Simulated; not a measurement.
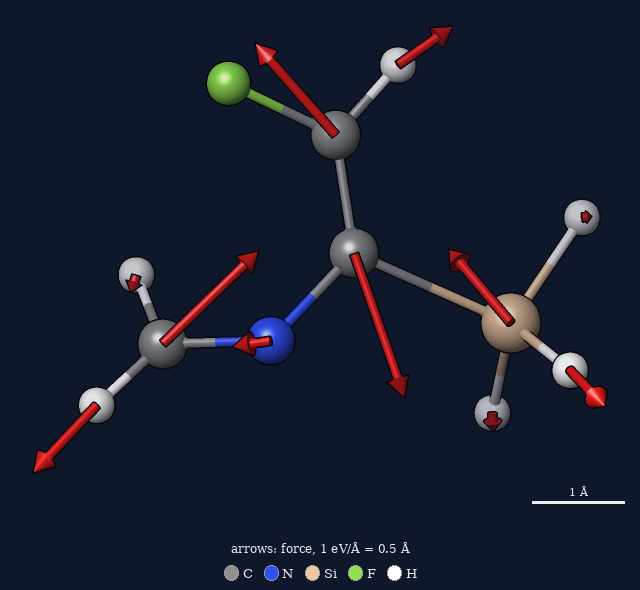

Starting geometry of C$_{3}$H$_{6}$FNSi (coarse preliminary run) with the computed forces as red arrows. A ball-and-stick model, seen at a tilt.

The start comes from a force field.

All numbers below come from RKS PBE-D4/def2-SVP. (force threshold 0.03 eV/Å; at most 200 steps)

### Is this structure relaxed? If not, where do the atoms go?

It isn't relaxed: the largest force vector, on a C atom, is 3.39 eV/Å. The final displacements follow the starting forces only in part (cosine between the two patterns 0.33). The energy falls by 32.4 kJ/mol in 5 accepted moves (7 points after the start). Largest force component: 2.9 eV/Å at the start, 0.016 eV/Å at the end. The line search rejected the trial steps at points 3, 5 of the run, counted from 0. The largest move after the best rigid fit is that of an H atom, 0.19 Å. By element the largest moves are H 0.19 Å, Si 0.07 Å, F 0.06 Å, N 0.05 Å, C 0.05 Å. Some distances before and after: H–Si 1.412 → 1.503 Å, C–H 1.049 → 1.107 Å, C–C 1.308 → 1.358 Å, C–Si 1.927 → 1.889 Å. Among the angles between lasting bonds that change: H–Si–H 114.2° → 108.7°, C–Si–H 103.7° → 108.4°, C–C–H 128.3° → 124.1°.

Time and hardware: the run behind this (12 atoms in its input) took 13 s on 4 threads of Arm Neoverse V1. Launch command: `dft run in.yaml --threads 4 --pin off --events-out ev --progress --plain --max-ram 10444MiB`. The host was shared, and the program was a development build.
